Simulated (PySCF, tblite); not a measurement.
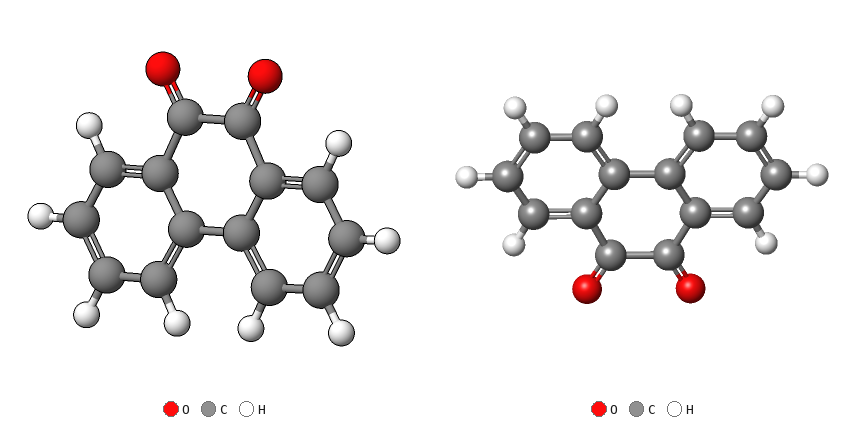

The same structure drawn twice, from different directions.

The computed structure is the end point of a GFN2-xTB optimisation.

Count the atoms of each element.

Answer. C₁₄H₈O₂, 24 atoms: 14 carbon, 8 hydrogen and 2 oxygen.

How many bonds of each kind are drawn?

Answer. 16 C–C, 8 C–H, 2 C–O.

More results for the same structure follow; atom numbers are the same in all pictures, views and colours differ.

**Symmetry**

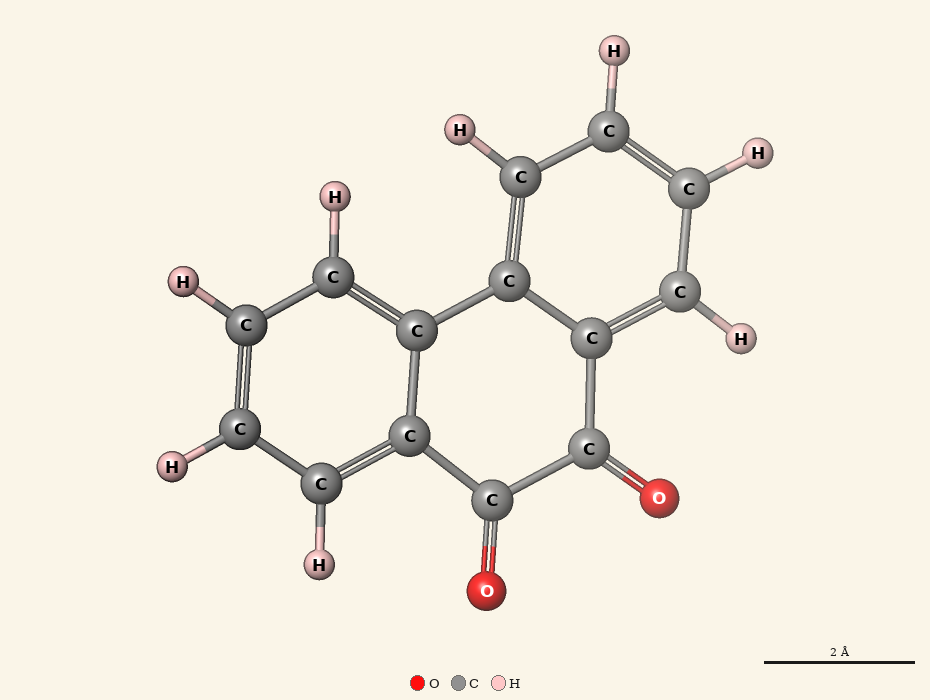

Depth is shown by fading: the farther an atom, the more it takes the colour of the background. Masses are those of the most abundant isotopes; constants are for the rigid equilibrium geometry.

What kind of rotor is it, and what are its rotational constants in MHz?

Answer. An asymmetric top (C2v): A = 871, B = 520, C = 326 MHz. Ray's parameter κ is −0.29, nearer the prolate limit.

**Electronic properties**

Properties computed with CAM-B3LYP/def2-SVP, gas phase (PySCF 2.14.0). Excitations: vertical, Tamm–Dancoff approximation.

What does the calculation give?

- dipole moment: 5.78 D
- HOMO energy (Kohn–Sham orbital): −8.14 eV
- LUMO energy (Kohn–Sham orbital): −1.97 eV
- HOMO–LUMO gap: 6.17 eV
- mean static polarisability: 146.7 bohr³
- lowest vertical singlet excitation: 2.57 eV
- its oscillator strength: 0.000
- brightest of the 6 lowest singlets: 5.56 eV
- its oscillator strength: 0.23

**Charges**

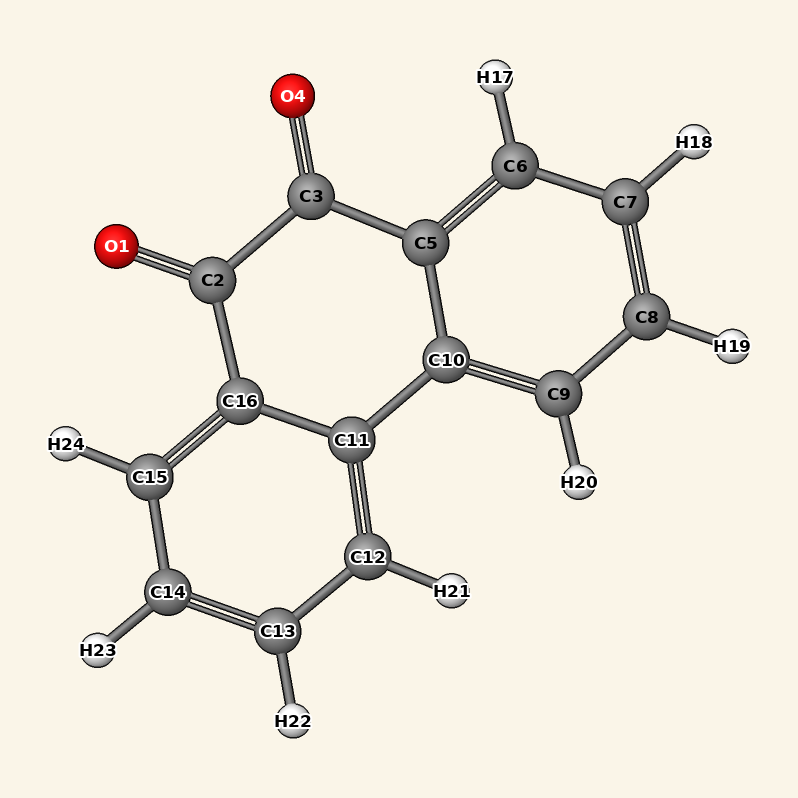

The questions are on Hirshfeld charges. Method: CAM-B3LYP/def2-SVP, gas phase (PySCF 2.14.0).

Which atom carries the highest charge (most positive or least negative)?

Answer. C2, C3 (0.15 e).

And the lowest?

Answer. O1, O4 (−0.20 e).

List the Hirshfeld charges.

```
atom  value (e)
  O1      −0.20
  C2       0.15
  C3       0.15
  O4      −0.20
  C5      −0.02
  C6      −0.03
  C7      −0.04
  C8      −0.03
  C9      −0.04
 C10       0.01
 C11       0.01
 C12      −0.04
 C13      −0.03
 C14      −0.04
 C15      −0.03
 C16      −0.02
 H17       0.05
 H18       0.05
 H19       0.05
 H20       0.05
 H21       0.05
 H22       0.05
 H23       0.05
 H24       0.05
```

**Bond orders**

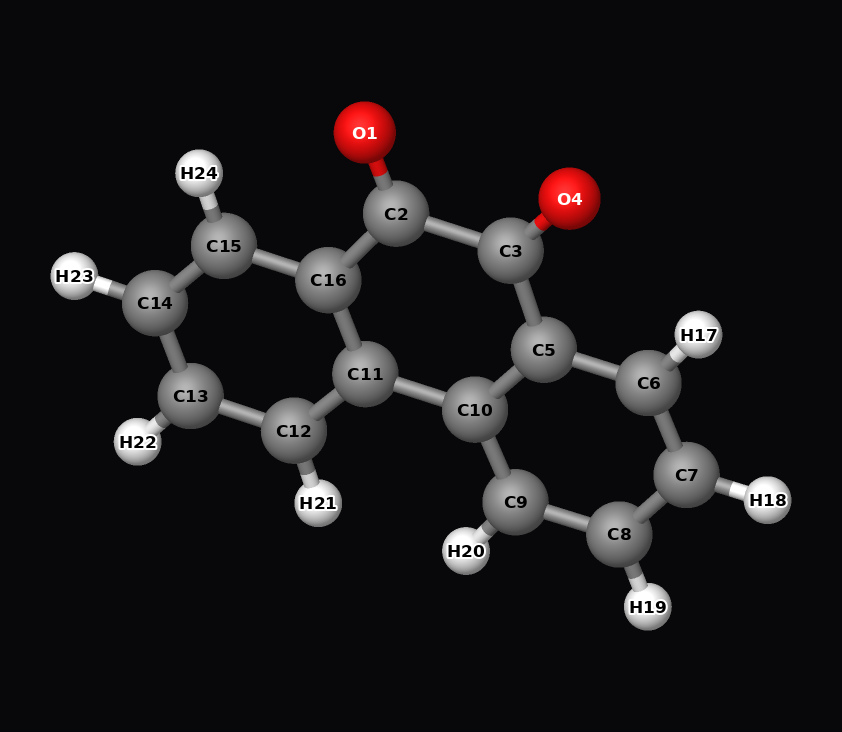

Every bond is drawn as one stick. Method: CAM-B3LYP/def2-SVP (PySCF 2.14.0).

Which bond has the lowest Mayer bond order?

Answer. C2–C3, 0.84, at 1.530 Å.

List the Mayer bond orders of C2–C3, O1–C2, C2–C16, C10–C11, C9–C10, C5–C10, C8–C9, C9–H20, C7–C8, C8–H19, C6–C7, C7–H18, C5–C6, C6–H17 (one bond of each equivalent set).

```csv
bond,Mayer order,length (Å)
C2–C3,0.84,1.530
O1–C2,2.26,1.211
C2–C16,0.94,1.472
C10–C11,0.99,1.465
C9–C10,1.38,1.396
C5–C10,1.33,1.407
C8–C9,1.40,1.383
C9–H20,0.99,1.078
C7–C8,1.36,1.386
C8–H19,0.99,1.080
C6–C7,1.36,1.379
C7–H18,0.99,1.079
C5–C6,1.41,1.395
C6–H17,0.99,1.080
```

**NMR shielding**

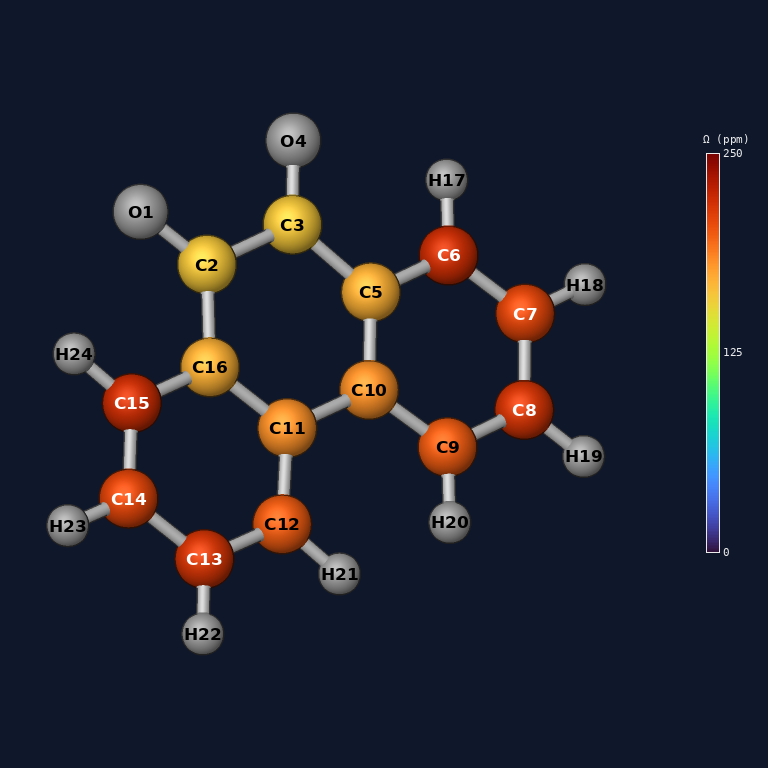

The C atoms are coloured by the span of their shielding tensor. Method: GIAO KT3/pcSseg-1 NMR shielding, non-relativistic, gas phase (PySCF 2.14.0). Principal shieldings σ11 ≤ σ22 ≤ σ33, span Ω = σ33 − σ11, skew κ = 3(σiso − σ22)/Ω.

Give the shielding tensors of the C atoms.

```json
{"atom": "C2, C3", "σ11": "−66.3", "σ22": "19.6", "σ33": "94.8", "σiso": "16.0", "Ω": "161.1", "κ": "−0.07"}
{"atom": "C5, C16", "σ11": "−13.1", "σ22": "37.5", "σ33": "157.2", "σiso": "60.5", "Ω": "170.3", "κ": "0.41"}
{"atom": "C6, C15", "σ11": "−38.2", "σ22": "30.6", "σ33": "180.8", "σiso": "57.8", "Ω": "219.0", "κ": "0.37"}
{"atom": "C7, C14", "σ11": "−37.0", "σ22": "49.9", "σ33": "170.5", "σiso": "61.1", "Ω": "207.5", "κ": "0.16"}
{"atom": "C8, C13", "σ11": "−45.7", "σ22": "45.0", "σ33": "169.5", "σiso": "56.3", "Ω": "215.2", "κ": "0.16"}
{"atom": "C9, C12", "σ11": "−23.8", "σ22": "53.9", "σ33": "175.4", "σiso": "68.5", "Ω": "199.2", "κ": "0.22"}
{"atom": "C10, C11", "σ11": "−16.1", "σ22": "21.0", "σ33": "165.5", "σiso": "56.8", "Ω": "181.5", "κ": "0.59"}
```

Shieldings and span in ppm.

Cost (inputs of 24 atoms), wall time on one thread of Arm Neoverse V1: KT3/pcSseg-1 NMR shielding in PySCF, 25 s. The hosts were shared with other jobs.
